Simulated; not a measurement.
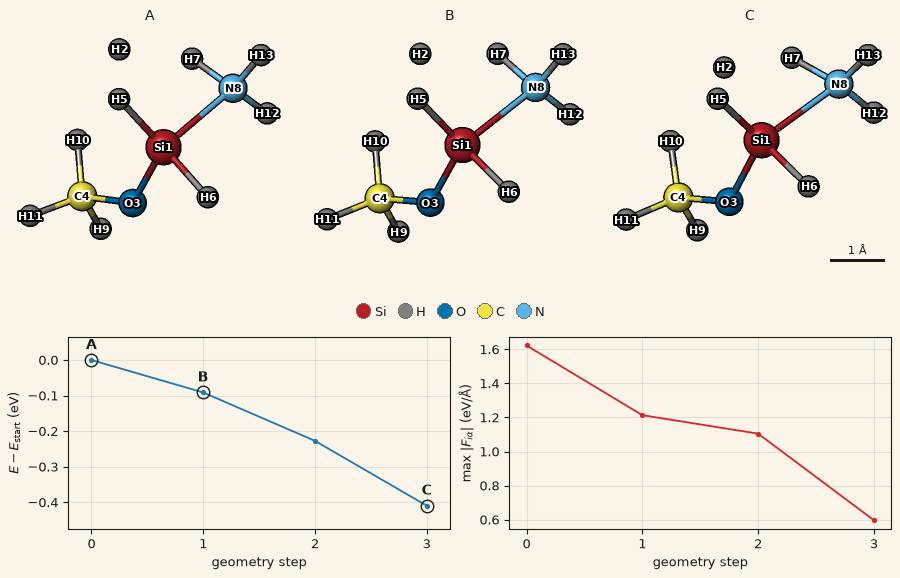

Frames of a saddle-point search of CH₉NOSi, marked on the history of the run. A ball-and-stick model, seen from a free direction.

Theory: RKS PBE0-D4/def2-SVP.

Input file:
```yaml
crystal:
  periodic: [false, false, false]
  atoms:
    - {symbol: Si, position_ang: [-0.423900, -0.866000, 0.570900]}
    - {symbol: H, position_ang: [1.457800, 0.925900, 0.663500]}
    - {symbol: O, position_ang: [-1.214100, 0.210900, -0.295800]}
    - {symbol: C, position_ang: [-1.080400, 1.603900, -0.436200]}
    - {symbol: H, position_ang: [-0.114300, -0.696900, 1.970200]}
    - {symbol: H, position_ang: [-1.232600, -2.034100, 0.238200]}
    - {symbol: H, position_ang: [1.631700, -0.316600, 0.043600]}
    - {symbol: N, position_ang: [1.209000, -1.280200, -0.241200]}
    - {symbol: H, position_ang: [-1.262600, 1.859400, -1.480000]}
    - {symbol: H, position_ang: [-0.077300, 1.911000, -0.137100]}
    - {symbol: H, position_ang: [-1.816800, 2.098500, 0.197400]}
    - {symbol: H, position_ang: [1.181700, -1.371200, -1.250900]}
    - {symbol: H, position_ang: [1.741700, -2.044500, 0.157400]}
basis:
  gaussian: {orbitals: def2-SVP}
hamiltonian: {xc: pbe0, dispersion: d4}
saddle:
  max_steps: 4
  mode_guess:
    - [-0.0489, -0.2999, -0.1085]
    - [0.1611, -0.0539, -0.1767]
    - [0.1679, -0.0557, -0.0241]
    - [0.0896, -0.0381, 0.0181]
    - [0.1173, 0.0816, -0.1451]
    - [-0.2275, -0.1415, 0.1059]
    - [-0.4449, 0.5780, 0.2920]
    - [-0.0513, -0.0400, 0.0276]
    - [0.0074, -0.0083, 0.0376]
    - [0.0828, 0.0314, -0.0596]
    - [0.1050, -0.0611, 0.0672]
    - [0.0514, 0.0652, 0.0291]
    - [-0.0097, -0.0578, -0.0635]
```

Launched with:
```bash
dft run in.yaml --threads 4 --pin off --events-out ev --progress --plain --max-ram 9574MiB
```

Q: What happens along the run?

A: The relaxation stopped without meeting its thresholds, so the last structure isn't shown to be converged. The input was poor on purpose: too few steps. H2 moves most after the best rigid fit: 0.41 Å. By element the largest moves are H 0.41 Å, Si 0.17 Å, N 0.13 Å, C 0.09 Å, O 0.09 Å. Among the contacts that change: Si1–H2 2.600 → 2.031 Å, H7–N8 1.090 → 1.151 Å, Si1–O3 1.592 → 1.644 Å, Si1–H5 1.443 → 1.494 Å. Among the angles between lasting bonds that change: H5–Si1–H6 115.7° → 103.5°, Si1–N8–H7 91.7° → 80.5°, H7–N8–H13 111.1° → 120.4°. The energy falls by 0.409 eV in 3 geometry steps. Largest force component: 1.6 eV/Å at the start, 0.6 eV/Å at the end. The run took 12 s on 4 threads of Arm Neoverse V2 (shared host). From step 0 to 1: H2 moves most (0.20 Å), energy −0.091 eV. From step 1 to 3: H2 moves most (0.27 Å), energy −0.318 eV.

| step | E − E(0), eV | largest force component, eV/Å |
| --- | --- | --- |
| 0 | 0.0000 | 1.6228 |
| 1 | -0.0912 | 1.2137 |
| 2 | -0.2271 | 1.1052 |
| 3 | -0.4093 | 0.5968 |
